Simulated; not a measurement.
# YSb (model cell, started as CsCl type): a soft mode frozen in, part 2 of 3

Aim: this structure of YSb (model cell, started as CsCl type) is to be tested for unstable modes, and one is followed downhill.

DFT PBE, scalar-relativistic, plane waves, PAW.

So far, highest frequency on the path or at a solved wavevector (cm⁻¹): step 2 (phonons on a q mesh) 142. Also lowest frequency on the path (cm⁻¹): step 2 -80.1.

The structure was built from a prototype and need not be the compound's stable phase.

## Step 5: Energy along the mode, all amplitudes (two of the runs are shown above)

An imaginary frequency means negative curvature, so the energy should fall and then rise again as anharmonic terms take over.

This step gave:

* depth at the lowest point sampled: 16.49 meV/atom
* largest atomic shift at that point: 0.22 Å

Table of energy from the parent by largest atomic shift:

```
largest atomic shift (Å)  energy from the parent (meV/atom)
                   0.000                                  0
                   0.040                              -1.36
                   0.080                              -4.86
                   0.140                              -11.2
                   0.220                              -16.5
                   0.320                              -14.8
                   0.450                               5.10
```

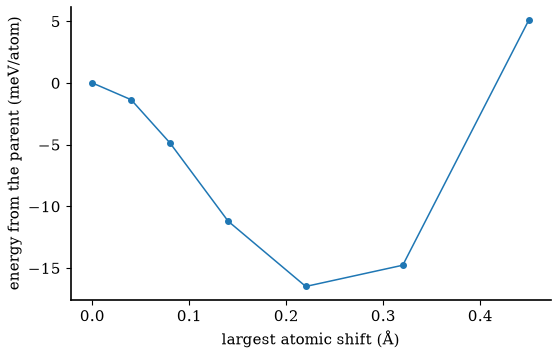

Energy from the parent against largest atomic shift.

Displacement at unit largest shift by atom:

```
atom  x (Å)  y (Å)  z (Å)  size
  Y1   0.00   0.00   0.00  0.00
  Y2   0.00   0.00   0.00  0.00
 Sb3   1.00   0.00   0.00  1.00
 Sb4  -1.00   0.00   0.00  1.00
```

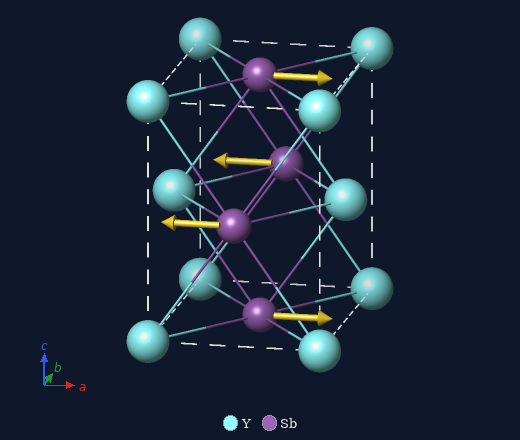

Displacement at unit largest shift as arrows, the longest 1 Å. Some periodic images of atoms are drawn too.

The lowest of the steps tried is at 0.22 Å, 16.5 meV/atom below the parent; the bottom of the well need not coincide with a step.

## Step 6: Relaxing from the distorted cell

Starting from the lowest point found, all atoms and the cell are let go, so that strain and other modes of the same symmetry can join in.

File input.yaml:

```yaml
crystal:
  lattice:
    - [-3.8018318259, 0.0, 0.0]
    - [0.0, -3.8018318259, -3.8018318259]
    - [0.0, -3.8018318259, 3.8018318259]
  atoms:
    - { symbol: "Y", position: [0.0, 0.5, 0.5] }
    - { symbol: "Y", position: [0.0, 1.0, 0.0] }
    - { symbol: Sb, position: [0.4421331584, 0.0, 0.5] }
    - { symbol: Sb, position: [0.5578668416, 0.5, 0.0] }
kpoints:
  mp_grid: { grid: [12, 8, 8] }
hamiltonian:
  xc: pbe
scf:
  occupations: { method: methfessel_paxton, width: 0.2 }
output:
  forces: true
  stress: true
  eigenvalues: true
relax:
  adjacent_minimum: "off"
  f_tol: 0.002
  max_steps: 120
  cell: { stress_tol: 0.03 }
```

Started as:

```console
> dft run input.yaml --threads 4 --pin off --max-ram 7168MiB --backend cpu --events-out ev --progress --plain --runs-dir out
```

Numbers of over 12 decimals in the logs are rounded to 6 here.

Log:

```text
[...]
Crystal: 4 atoms, lattice volume = 109.903 Å³
Basis set: ecut = 420 eV, 2101 PW (Γ), exchange–correlation on 54×72×72 points (8 copies of the dense FFT grid, shifted against one another)
Bands: 32, of which v1, the nominal top of the filled ones, is band 26 counted from 1 (25 counted from 0)
Symmetry: 16 space group operations
[...]
k-points: 105 of 768
[...]
SCF iter   1: F=—  HF=-20669.718252 eV  |F-HF|=—  |Δ(HF+E_count)|=         —  Δρ=5.75e-3  dr2=8.05e-2  ethr=1.77e-3  ⟨swp⟩=6.0  Hψ=14401  notcnv=0
[...]
SCF iter   6: F=-20669.701231 eV  HF=-20669.701231 eV  |F-HF|=2.36e-8  |Δ(HF+E_count)|=   9.08e-7  S|Δr|=    0.00e0  Δρ=7.12e-6  dr2=4.30e-8  ethr=1.92e-10  ⟨swp⟩=6.1  Hψ=16015  notcnv=0
SCF 1 converged in 6 iterations: F = -20669.701231 eV  dr2 = 4.30e-8
[...]
relax step   1: F+E_penalty+E_count = -20669.70123093 eV  Δ(F+E_penalty+E_count) = +0.000e0 eV  max|allowed force component| = 6.850e-2 eV/Å  Δτ_max = 0.0000 Å  P = +0.925 GPa  Ω = 109.903 Å³  (6 SCF iters, dr2 threshold 1.00e-7 eV, accepted)
Crystal: 4 atoms, lattice volume = 112.572 Å³
Basis set: ecut = 420 eV, 2177 PW (Γ), exchange–correlation on 54×72×72 points (8 copies of the dense FFT grid, shifted against one another)
[...]
SCF iter   5: F=-20669.716195 eV  HF=-20669.716195 eV  |F-HF|=7.94e-9  |Δ(HF+E_count)|=   1.07e-8  S|Δr|=    0.00e0  Δρ=1.37e-5  dr2=2.30e-7  ethr=7.69e-10  ⟨swp⟩=4.5  Hψ=15294  notcnv=0
SCF 2 converged in 5 iterations: F = -20669.716195 eV  dr2 = 2.30e-7
relax step   2: F+E_penalty+E_count = -20669.71619490 eV  Δ(F+E_penalty+E_count) = -1.496e-2 eV  max|allowed force component| = 1.014e-1 eV/Å  Δτ_max = 0.0305 Å  P = -0.503 GPa  Ω = 112.572 Å³  energy of the carried Pulay correction = -3.185e-4 eV  (5 SCF iters, dr2 threshold 4.00e-7 eV, accepted)
Crystal: 4 atoms, lattice volume = 113.076 Å³
Basis set: ecut = 420 eV, 2225 PW (Γ), exchange–correlation on 54×72×72 points (8 copies of the dense FFT grid, shifted against one another)
[...]
SCF iter   6: F=-20669.733079 eV  HF=-20669.733079 eV  |F-HF|=7.04e-9  |Δ(HF+E_count)|=   1.68e-8  S|Δr|=    0.00e0  Δρ=5.14e-6  dr2=2.32e-8  ethr=7.69e-10  ⟨swp⟩=6.1  Hψ=12988  notcnv=0
the search or the solves at the SCF's close seem to have found levels that the self-consistency loop had missed (the run counts 1). By its estimate they hold under 1e-12 electrons; where the run keeps them, the occupations were computed again with them
SCF 3 converged in 6 iterations: F = -20669.733079 eV  dr2 = 2.32e-8
relax step   3: F+E_penalty+E_count = -20669.73307860 eV  Δ(F+E_penalty+E_count) = -1.688e-2 eV  max|allowed force component| = 6.858e-2 eV/Å  Δτ_max = 0.0494 Å  P = -0.716 GPa  Ω = 113.076 Å³  energy of the carried Pulay correction = -3.779e-4 eV  (6 SCF iters, dr2 threshold 4.00e-7 eV, accepted)
[...]
relax step   4: F+E_penalty+E_count = -20669.76056240 eV  Δ(F+E_penalty+E_count) = -2.748e-2 eV  max|allowed force component| = 5.474e-2 eV/Å  Δτ_max = 0.0410 Å  P = -0.872 GPa  Ω = 113.110 Å³  energy of the carried Pulay correction = -3.818e-4 eV  (6 SCF iters, dr2 threshold 4.00e-7 eV, accepted)
[...]
relax step   5: F+E_penalty+E_count = -20669.80840238 eV  Δ(F+E_penalty+E_count) = -4.784e-2 eV  max|allowed force component| = 1.147e-1 eV/Å  Δτ_max = 0.0726 Å  P = -0.174 GPa  Ω = 111.232 Å³  energy of the carried Pulay correction = -1.596e-4 eV  (6 SCF iters, dr2 threshold 4.00e-7 eV, accepted)
[...]
relax step   6: F+E_penalty+E_count = -20669.81528007 eV  Δ(F+E_penalty+E_count) = -6.878e-3 eV  max|allowed force component| = 6.591e-2 eV/Å  Δτ_max = 0.0416 Å  P = +0.186 GPa  Ω = 110.099 Å³  energy of the carried Pulay correction = -2.370e-5 eV  (5 SCF iters, dr2 threshold 4.00e-7 eV, accepted)
[...]
relax step   7: F+E_penalty+E_count = -20669.81843836 eV  Δ(F+E_penalty+E_count) = -3.158e-3 eV  max|allowed force component| = 9.131e-3 eV/Å  Δτ_max = 0.0529 Å  P = +0.020 GPa  Ω = 109.633 Å³  energy of the carried Pulay correction = +3.265e-5 eV  (5 SCF iters, dr2 threshold 2.72e-7 eV, accepted)
[...]
relax step   8: F+E_penalty+E_count = -20669.81850844 eV  Δ(F+E_penalty+E_count) = -7.008e-5 eV  max|allowed force component| = 8.695e-5 eV/Å  Δτ_max = 0.0075 Å  P = +0.012 GPa  Ω = 109.738 Å³  energy of the carried Pulay correction = +1.987e-5 eV  (6 SCF iters, dr2 threshold 5.21e-9 eV, accepted)
Basis set: ecut = 420 eV, 2143 PW (Γ), exchange–correlation on 48×80×80 points (8 copies of the dense FFT grid, shifted against one another)
[...]
SCF iter   5: F=-20669.818479 eV  HF=-20669.818479 eV  |F-HF|=1.46e-11  |Δ(HF+E_count)|=  2.91e-11  S|Δr|=    0.00e0  Δρ=6.63e-8  dr2=5.45e-12  ethr=1.00e-12  ⟨swp⟩=5.4  Hψ=16396  notcnv=0
SCF 9 converged in 5 iterations: F = -20669.818479 eV  dr2 = 5.45e-12
relax step   9: F+E_penalty+E_count = -20669.81847871 eV  Δ(F+E_penalty+E_count) = +2.973e-5 eV  max|allowed force component| = 1.875e-4 eV/Å  Δτ_max = 0.0000 Å  P = +0.009 GPa  Ω = 109.738 Å³  stress off target by 1.21e-2 GPa  SCF on the basis re-selected at this cell (its energy is not comparable with the rows above)  (5 SCF iters)
basis re-selected at this cell: Δ(F+E_penalty+E_count) = +2.973e-5 eV, ΔP = -0.003 GPa vs the last step (what re-selecting the basis moved, of the pressure what is left beyond the Pulay correction that the steps carried, after the strain that the cell walked since its last selection, with what the two solves' SCF thresholds leave and, on support functions, any second-order correction that the steps lacked; it is no measure of the basis error at this ecutwfc). The dense FFT grid was sized anew with the basis: this SCF ran on 24×40×40 points, the steps before it on 27×36×36, so part of this shift can come from that change (see relax.cell in the input reference). [rest of the remark cut]
SCF converged after 5 iterations
[...]
Free energy (F): -20669.818479 eV
[...]
Internal energy: -20669.820545 eV  (E = F + TS)
E sigma→0 (E₀):  -20669.818995 eV
Entropy (-TS):   0.002067 eV (0.517 meV/atom)
Fermi energy:    11.601724 eV
[...]
--- Forces (eV/Å), atoms counted from 1 ---
  atom   1  Y     -0.00000000     0.00000000     0.00000000
  atom   2  Y      0.00000000    -0.00000000    -0.00000000
  atom   3  Sb    -0.00018753     0.00000000    -0.00000000
  atom   4  Sb     0.00018753    -0.00000000     0.00000000
  max |Σ_I F_I| component: 5.20e-18 eV/Å
--- Stress (GPa, compression-positive) ---
        0.012123      -0.000000       0.000000
       -0.000000       0.007750      -0.000000
        0.000000      -0.000000       0.007750
  P = ⅓ Tr σ = 0.0092 GPa (0.092 kbar)
--- Band table (eV; the first three rows and the last of 105) ---
  k-point 0: bands = [... 22 lower, 10.4520, 10.6975, 10.7828, 11.0034, 11.0034, 13.6130, 13.9953, 14.3112, ... 2 higher]
  k-point 1: bands = [... 22 lower, 10.2115, 10.2209, 10.6654, 11.1237, 11.6471, 13.5160, 13.9038, 14.0865, ... 2 higher]
  k-point 2: bands = [... 22 lower, 9.3715, 9.6580, 11.0644, 11.2543, 12.4405, 13.3090, 13.5357, 14.1840, ... 2 higher]
  k-point 104: bands = [... 22 lower, 9.0268, 9.0268, 10.4143, 10.4143, 12.6715, 12.6715, 13.0157, 13.0157, ... 2 higher]
--- Relaxed structure (8 steps of the walk, 8 accepted, 1 SCFs on fresh bases) ---
  F+E_penalty+E_count = -20669.81847871 eV   max|allowed force component| = 1.875e-4 eV/Å   (the final SCF, on the basis selected at the relaxed cell)
  cell:  # Å, volume = 109.7384 Å³
    - [-3.442141, 0, 0]
    - [0, -3.992547, -3.992547]
    - [0, -3.992547, 3.992547]
  atoms:
    - { symbol: Y, position: [4.562862208051902e-19, 0.500000, 0.500000] }
    - { symbol: Y, position: [4.562862208051903e-19, 1.000000, 0.0] }
    - { symbol: Sb, position: [0.414162, 0.0, 0.500000] }
    - { symbol: Sb, position: [0.585838, 0.500000, 0.0] }
```

It took 49 s on 4 threads of Arm Neoverse V1, shared host; peak memory 0.62 GiB.

The steps of the relaxation:

```
step  energy less that of the first step (eV)  largest force component (eV/Å)  pressure (GPa)  volume (Å³)
   1                                   0.0000                          0.0685            0.93       109.90
   2                                  -0.0150                          0.1014           -0.50       112.57
   3                                  -0.0318                          0.0686           -0.72       113.08
   4                                  -0.0593                          0.0547           -0.87       113.11
   5                                  -0.1072                          0.1147           -0.17       111.23
   6                                  -0.1140                          0.0659            0.19       110.10
   7                                  -0.1172                          0.0091            0.02       109.63
   8                                  -0.1173                          0.0001            0.01       109.74
  9*                                  -0.1172                          0.0002            0.01       109.74
```

Relaxation steps marked * repeat the geometry before them on a plane-wave basis chosen anew for their cell, so energy and pressure can jump there.

Forces are held to the 16 operations that the run works with; a distortion that breaks them can't arise in this run.

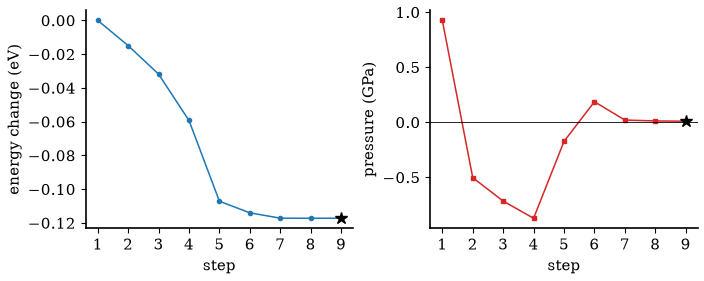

Energy and pressure along the relaxation. Stars mark steps on a basis chosen anew.

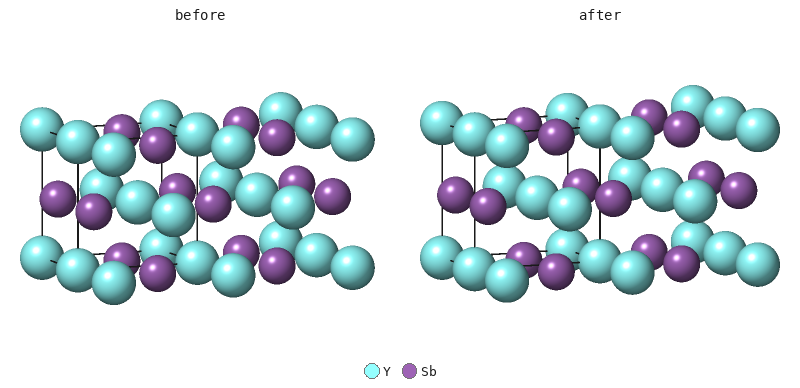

Before and after, at one scale.

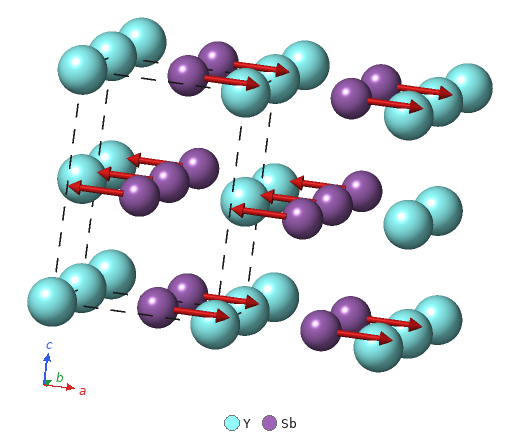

Displacements in the relaxation, exaggerated, measured against the changing cell; the longest in the cell stands for 0.10 Å. 2×2×1 cells are drawn. Some periodic images of atoms are drawn too.

```
     cell as run  before  after  change
           a (Å)   3.802  3.442  -9.5 %
           b (Å)   5.377  5.646  +5.0 %
           c (Å)   5.377  5.646  +5.0 %
volume (Å³/atom)   27.48  27.43  -0.1 %
```

The atoms that moved most (Å, as changes of fractional coordinates times the final cell):

```
atom      dx     dy     dz  length
 Sb4  -0.096  0.000  0.000   0.096
 Sb3   0.096  0.000  0.000   0.096
```

The relaxed structure:

```xyz
4
Lattice="-3.4421 0.0000 0.0000 0.0000 -3.9925 -3.9925 0.0000 -3.9925 3.9925" Properties=species:S:1:pos:R:3 pbc="T T T"
Y     0.0000   -3.9925    0.0000
Y     0.0000   -3.9925   -3.9925
Sb   -1.4256   -1.9963    1.9963
Sb   -2.0165   -1.9963   -1.9963
```

Numbers from this step:

```
pressure        : 0.009207 GPa
volume per atom : 27.43 Å³
```

The distorted start has space group P4/nmm; the relaxation ends in P4/nmm.

## Step 7: The new phase in its own primitive cell

The relaxed structure is symmetrised, reduced to its primitive cell and relaxed tightly, as its phonons need.

input.yaml, the sections that differ from step 6:

```yaml
crystal:
  lattice:
    - [5.6463140075, 0.0, 0.0]
    - [0.0, 5.6463140075, 0.0]
    - [0.0, 0.0, 3.4421410611]
  atoms:
    - { symbol: "Y", position: [0.5, 0.5, 0.0] }
    - { symbol: "Y", position: [0.0, 0.0, 0.0] }
    - { symbol: Sb, position: [0.0, 0.5, 0.4141615677] }
    - { symbol: Sb, position: [0.5, 0.0, 0.5858384323] }
kpoints:
  mp_grid: { grid: [8, 8, 12] }
relax:
  adjacent_minimum: "off"
  f_tol: 0.001
  max_steps: 60
  cell: { stress_tol: 0.01 }
# hamiltonian, scf, output: as in step 6
```

Log:

```text
[...]
Crystal: 4 atoms, lattice volume = 109.738 Å³
Basis set: ecut = 420 eV, 2143 PW (Γ), exchange–correlation on 80×80×48 points (8 copies of the dense FFT grid, shifted against one another)
Bands: 32, of which v1, the nominal top of the filled ones, is band 26 counted from 1 (25 counted from 0)
Symmetry: 16 space group operations
[...]
k-points: 105 of 768
[...]
--- Relaxed structure (2 steps of the walk, 2 accepted, 1 SCFs on fresh bases) ---
[...]
cell:  # Å, volume = 109.7646 Å³
    - [5.646669, 0, 0]
    - [0, 5.646669, 0]
    - [0, 0, 3.442530]
  atoms:
    - { symbol: Y, position: [0.5, 0.5, 0] }
    - { symbol: Y, position: [0, 0.0, 0] }
    - { symbol: Sb, position: [0, 0.5, 0.414183] }
    - { symbol: Sb, position: [0.5, 0.0, 0.585817] }
[key lines of the parts left out:]
SCF converged after 4 iterations
Free energy (F): -20669.818479 eV
Fermi energy:    11.598370 eV
P = ⅓ Tr σ = -0.0057 GPa (-0.057 kbar)
```

Run time: 16 s. Hardware: 4 threads; peak memory 0.62 GiB; 62 s of CPU time.

Little changed from the start: no atom moved by 0.005 Å and no cell edge by 0.1 %.

Numbers from this step:

- pressure: -0.005702 GPa
- volume per atom: 27.44 Å³

The largest force component left is 0.48 meV/Å and the pressure is -0.006 GPa, within the tolerances set. The cell now holds 27.44 Å³/atom.

(Part 2 of 3 ends here.)

[Logs are printed without paths, hosts, clocks, repeated set-up lines and the standing remarks that a program may print on its own settings, such as how far it seeks lower states.]

[Hosts, paths, dates, database ids (printed as entryN), source tags and the programs' standing remarks are cut or masked in the printed files.]
